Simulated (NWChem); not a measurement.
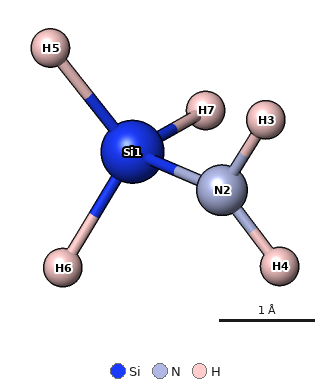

*The structure as given in the input (ball-and-stick view, seen at a tilt; atoms are numbered from 1 in the order of the input).*

Bond lengths as drawn: H–N 1.01 Å, H–Si 1.46 to 1.47 Å and N–Si 1.72 Å.

# Run report: SiNH5, polarizability calculation (part 1 of 4)

- system: SiNH5 (Si(NH2)H3)
- method: CAM-QTP-01/cc-pV(D+d)Z, RKS (NWChem 7.3.0)

The geometry comes from this level: GFN2-xTB.

The input:
```
start run
title "H5NSi CAM-QTP-01"
memory total 2200 mb

geometry units angstrom noautosym nocenter noautoz
   Si    -0.000690     0.002380    -0.682990
   N      0.090660     0.178690     1.028560
   H      0.707680    -0.428190     1.543790
   H     -0.763660     0.307400     1.545850
   H      1.387750    -0.009920    -1.135540
   H     -0.747920     1.169350    -1.146100
   H     -0.673820    -1.219710    -1.153570
end

basis spherical bse
   * library "cc-pV(D+d)Z"
end

dft
   xc xcamb88 1.00 lyp 0.80 vwn_5 0.2 hfexch 1.00
   cam 0.31 cam_alpha 0.23 cam_beta 0.77
   grid fine
   direct
   mulliken
end

property
   response 1 0.0856
end

task dft property
```

Launch command:
```bash
nwchem run.nw > run.out
```

Output:
```
Northwest Computational Chemistry Package (NWChem) 7.3.0
             --------------------------------------------------------

           Job information
           ---------------

    nwchem branch   = 7.3.0
    use scalapack   = T
    input           = run.nw
    prefix          = run.
    data base       = ./run.db
    status          = startup
    nproc           =        1

           Memory information
           ------------------

    heap     =     72089594 doubles =      550.0 Mbytes
    stack    =     72089599 doubles =      550.0 Mbytes
    global   =    144179200 doubles =     1100.0 Mbytes (distinct from heap & stack)
    total    =    288358393 doubles =     2200.0 Mbytes
    verify   = yes
    hardfail = no

           Directory information
           ---------------------

  0 permanent = .
  0 scratch   = .

                                NWChem Input Module
                                -------------------

                                 H5NSi CAM-QTP-01
                                 ----------------

 Scaling coordinates for geometry "geometry" by  1.889725989
 (inverse scale =  0.529177249)

                             Geometry "geometry" -> ""
                             -------------------------

 Output coordinates in angstroms (scale by  1.889725989 to convert to a.u.)

  No.       Tag          Charge          X              Y              Z
 ---- ---------------- ---------- -------------- -------------- --------------
    1 Si                  14.0000    -0.00069000     0.00238000    -0.68299000
    2 N                    7.0000     0.09066000     0.17869000     1.02856000
    3 H                    1.0000     0.70768000    -0.42819000     1.54379000
    4 H                    1.0000    -0.76366000     0.30740000     1.54585000
    5 H                    1.0000     1.38775000    -0.00992000    -1.13554000
    6 H                    1.0000    -0.74792000     1.16935000    -1.14610000
    7 H                    1.0000    -0.67382000    -1.21971000    -1.15357000

      Atomic Mass
      -----------

      Si                27.976930
      N                 14.003070
      H                  1.007825

 Effective nuclear repulsion energy (a.u.)      65.1674094080

            Nuclear Dipole moment (a.u.)
            ----------------------------
        X                 Y               Z
 ---------------- ---------------- ----------------
     1.0109845066     2.0845189435    -5.1164520113

            XYZ format geometry
            -------------------
     7
 geometry
 Si                   -0.00069000     0.00238000    -0.68299000
 N                     0.09066000     0.17869000     1.02856000
 H                     0.70768000    -0.42819000     1.54379000
 H                    -0.76366000     0.30740000     1.54585000
 H                     1.38775000    -0.00992000    -1.13554000
 H                    -0.74792000     1.16935000    -1.14610000
 H                    -0.67382000    -1.21971000    -1.15357000

 ==============================================================================
                                internuclear distances
 ------------------------------------------------------------------------------
       center one      |      center two      | atomic units |  angstroms
 ------------------------------------------------------------------------------
    2 N                |   1 Si               |     3.25606  |     1.72303
    3 H                |   2 N                |     1.90336  |     1.00721
    4 H                |   2 N                |     1.90292  |     1.00698
    5 H                |   1 Si               |     2.75972  |     1.46038
    6 H                |   1 Si               |     2.76097  |     1.46104
    7 H                |   1 Si               |     2.78249  |     1.47243
 ------------------------------------------------------------------------------
                         number of included internuclear distances:          6
 ==============================================================================

 ==============================================================================
                                 internuclear angles
 ------------------------------------------------------------------------------
        center 1       |       center 2       |       center 3       |  degrees
 ------------------------------------------------------------------------------
    2 N                |   1 Si               |   5 H                |   104.97
    2 N                |   1 Si               |   6 H                |   105.08
    2 N                |   1 Si               |   7 H                |   115.25
    5 H                |   1 Si               |   6 H                |   113.25
    5 H                |   1 Si               |   7 H                |   109.18
    6 H                |   1 Si               |   7 H                |   109.14
    1 Si               |   2 N                |   3 H                |   118.62
    1 Si               |   2 N                |   4 H                |   118.58
    3 H                |   2 N                |   4 H                |   109.51
 ------------------------------------------------------------------------------
                            number of included internuclear angles:          9
 ==============================================================================

 Summary of "ao basis" -> "" (spherical)
 ------------------------------------------------------------------------------
       Tag                 Description            Shells   Functions and Types
 ---------------- ------------------------------  ------  ---------------------
 *                        cc-pV(D+d)Z                 on all atoms

                              NWChem Property Module
                              ----------------------

                                 H5NSi CAM-QTP-01

                                 NWChem DFT Module
                                 -----------------

                                 H5NSi CAM-QTP-01

                      Basis "ao basis" -> "ao basis" (spherical)
                      -----
  [basis functions not shown]

 Summary of "ao basis" -> "ao basis" (spherical)
 ------------------------------------------------------------------------------
       Tag                 Description            Shells   Functions and Types
 ---------------- ------------------------------  ------  ---------------------
 Si                       cc-pV(D+d)Z                9       23   4s3p2d
 N                        cc-pV(D+d)Z                6       14   3s2p1d
 H                        cc-pV(D+d)Z                3        5   2s1p

 Summary of "ao basis" -> "ao basis" (spherical)
 ------------------------------------------------------------------------------
       Tag                 Description            Shells   Functions and Types
 ---------------- ------------------------------  ------  ---------------------
 Si                       cc-pV(D+d)Z                9       23   4s3p2d
 N                        cc-pV(D+d)Z                6       14   3s2p1d
 H                        cc-pV(D+d)Z                3        5   2s1p

  int_init: cando_txs set to always be  F
  Caching 1-el integrals

            General Information
            -------------------
          SCF calculation type: DFT
          Wavefunction type:  closed shell.
          No. of atoms     :     7
          No. of electrons :    26
           Alpha electrons :    13
            Beta electrons :    13
          Charge           :     0
          Spin multiplicity:     1
          Use of symmetry is: off; symmetry adaption is: off
          Maximum number of iterations:  50
          This is a Direct SCF calculation.
          AO basis - number of functions:    62
                     number of shells:    30
          Convergence on energy requested:  1.00D-06
          Convergence on density requested:  1.00D-05
          Convergence on gradient requested:  5.00D-04

              XC Information
              --------------
                     Hartree-Fock (Exact) Exchange  1.000
                   CAM-Becke88 Exchange Functional  1.000
                      VWN V Correlation Functional  0.200 local
              Lee-Yang-Parr Correlation Functional  0.800

           Range-Separation Parameters
           ---------------------------
           Alpha           :  0.23
           Beta            :  0.77
           Gamma           :  0.31
           Short-Range HF  :     F

             Grid Information
             ----------------
          Grid used for XC integration:  fine
          Radial quadrature: Mura-Knowles
          Angular quadrature: Lebedev.
          Tag              B.-S. Rad. Rad. Pts. Rad. Cut. Ang. Pts.
          ---              ---------- --------- --------- ---------
          Si                  1.10      123           9.0       770
          N                   0.65       70           8.0       590
          H                   0.35       60          10.0       590
          Grid pruning is: on
          Number of quadrature shells:   493
          Spatial weights used:  Erf1

          Convergence Information
          -----------------------
          Convergence aids based upon iterative change in
          total energy or number of iterations.
          Levelshifting, if invoked, occurs when the
          HOMO/LUMO gap drops below (HL_TOL):  1.00D-02
          DIIS, if invoked, will attempt to extrapolate
          using up to (NFOCK): 10 stored Fock matrices.

                    Damping( 0%)  Levelshifting(0.5)       DIIS
                  --------------- ------------------- ---------------
          dE  on:    start            ASAP                start
          dE off:    2 iters         50 iters            50 iters

      Screening Tolerance Information
      -------------------------------
          Density screening/tol_rho:  1.00D-10
          AO Gaussian exp screening on grid/accAOfunc:  14
          CD Gaussian exp screening on grid/accCDfunc:  20
          XC Gaussian exp screening on grid/accXCfunc:  20
          Schwarz screening/accCoul:  1.00D-08

      Superposition of Atomic Density Guess
      -------------------------------------

 Sum of atomic energies:        -345.63168608

      Non-variational initial energy
      ------------------------------

 Total energy =    -346.490221
 1-e energy   =    -605.641013
 2-e energy   =     193.983382
 HOMO         =      -0.334357
 LUMO         =       0.048382

   Time after variat. SCF:      0.4

     ---------------------------------------------
      Total Density - Mulliken Population Analysis
     ---------------------------------------------

    Atom       Charge   Shell Charges
 -----------   ------   -------------------------------------------------------
    1 Si  14    13.46   2.00  2.01  0.76  0.44  6.00  1.28  0.75  0.01  0.22
    2 N    7     7.69   2.00  0.80  0.66  2.60  1.63  0.01
    3 H    1     0.78   0.60  0.12  0.06
    4 H    1     0.79   0.60  0.12  0.06
    5 H    1     1.08   0.71  0.36  0.01
    6 H    1     1.08   0.71  0.36  0.01
    7 H    1     1.11   0.71  0.38  0.01
   Time prior to 1st pass:      0.4

 Grid_pts file          = ./run.gridpts.0
 Record size in doubles =  12289        No. of grid_pts per rec  =   3070
 Max. records in memory =    137        Max. recs in file   = *********

           Memory utilization after 1st SCF pass:
           Heap Space remaining (MW):       36.85            36850690
          Stack Space remaining (MW):       72.09            72089068

   convergence    iter        energy       DeltaE   RMS-Dens  Diis-err    time
 ---------------- ----- ----------------- --------- --------- ---------  ------
 d= 0,ls=0.0,diis     1   -347.1182556408 -4.12D+02  7.61D-03  2.74D-01     2.2
 d= 0,ls=0.0,diis     2   -347.1376804110 -1.94D-02  2.95D-03  1.12D-01     3.7
 d= 0,ls=0.0,diis     3   -347.1487697224 -1.11D-02  8.03D-04  6.61D-03     5.3
 d= 0,ls=0.0,diis     4   -347.1495307150 -7.61D-04  1.53D-04  4.94D-05     7.2
 d= 0,ls=0.0,diis     5   -347.1495429106 -1.22D-05  4.80D-05  2.90D-06     9.1
 d= 0,ls=0.0,diis     6   -347.1495438312 -9.21D-07  1.57D-05  1.38D-07    10.7
 d= 0,ls=0.0,diis     7   -347.1495439076 -7.64D-08  6.15D-06  1.60D-08    12.3

         Total DFT energy =     -347.149543907570
      One electron energy =     -608.069295992386
           Coulomb energy =      225.382426995692
    Exchange-Corr. energy =      -29.630084318852
 Nuclear repulsion energy =       65.167409407976

 Numeric. integr. density =       25.999999947303

     Total iterative time =     11.9s

                       DFT Final Molecular Orbital Analysis
                       ------------------------------------

 Vector    1  Occ=2.000000D+00  E=-6.638101D+01
              MO Center= -6.9D-04,  2.4D-03, -6.8D-01, r^2= 4.7D-03
   Bfn.  Coefficient  Atom+Function         Bfn.  Coefficient  Atom+Function
  ----- ------------  ---------------      ----- ------------  ---------------
     1      0.999992  1 Si s

 Vector    2  Occ=2.000000D+00  E=-1.447949D+01
              MO Center=  9.1D-02,  1.8D-01,  1.0D+00, r^2= 2.0D-02
   Bfn.  Coefficient  Atom+Function         Bfn.  Coefficient  Atom+Function
  ----- ------------  ---------------      ----- ------------  ---------------
    24      1.004659  2 N  s

 Vector    3  Occ=2.000000D+00  E=-5.443534D+00
              MO Center= -6.9D-04,  2.4D-03, -6.8D-01, r^2= 1.1D-01
   Bfn.  Coefficient  Atom+Function         Bfn.  Coefficient  Atom+Function
  ----- ------------  ---------------      ----- ------------  ---------------
     2      1.014682  1 Si s                  4     -0.030515  1 Si s
     3      0.026380  1 Si s

 Vector    4  Occ=2.000000D+00  E=-3.790458D+00
              MO Center= -6.4D-04,  2.4D-03, -6.8D-01, r^2= 1.0D-01
   Bfn.  Coefficient  Atom+Function         Bfn.  Coefficient  Atom+Function
  ----- ------------  ---------------      ----- ------------  ---------------
     7      0.988698  1 Si pz                 6     -0.123367  1 Si py
     5     -0.111441  1 Si px

 Vector    5  Occ=2.000000D+00  E=-3.789478D+00
              MO Center= -6.9D-04,  2.4D-03, -6.8D-01, r^2= 1.0D-01
   Bfn.  Coefficient  Atom+Function         Bfn.  Coefficient  Atom+Function
  ----- ------------  ---------------      ----- ------------  ---------------
     5      0.897900  1 Si px                 6     -0.441462  1 Si py
     7      0.046220  1 Si pz

 Vector    6  Occ=2.000000D+00  E=-3.789060D+00
              MO Center= -7.3D-04,  2.3D-03, -6.8D-01, r^2= 1.0D-01
   Bfn.  Coefficient  Atom+Function         Bfn.  Coefficient  Atom+Function
  ----- ------------  ---------------      ----- ------------  ---------------
     6      0.890496  1 Si py                 5      0.429607  1 Si px
     7      0.160180  1 Si pz

 Vector    7  Occ=2.000000D+00  E=-9.877407D-01
              MO Center=  3.7D-02,  7.3D-02,  1.1D+00, r^2= 7.9D-01
   Bfn.  Coefficient  Atom+Function         Bfn.  Coefficient  Atom+Function
  ----- ------------  ---------------      ----- ------------  ---------------
    25      0.402631  2 N  s                 26      0.305969  2 N  s
    38      0.196226  3 H  s                 43      0.196451  4 H  s
     3      0.109866  1 Si s                 10      0.081302  1 Si pz
    28     -0.049364  2 N  py                21      0.041400  1 Si d  0
    45      0.027468  4 H  px                 4      0.026843  1 Si s
```

The NWChem run behind this (7 atoms in its input) took 71 s (wall time) on one thread of Intel Xeon Platinum 8581C (Emerald Rapids). The host was shared, so the time is rough.
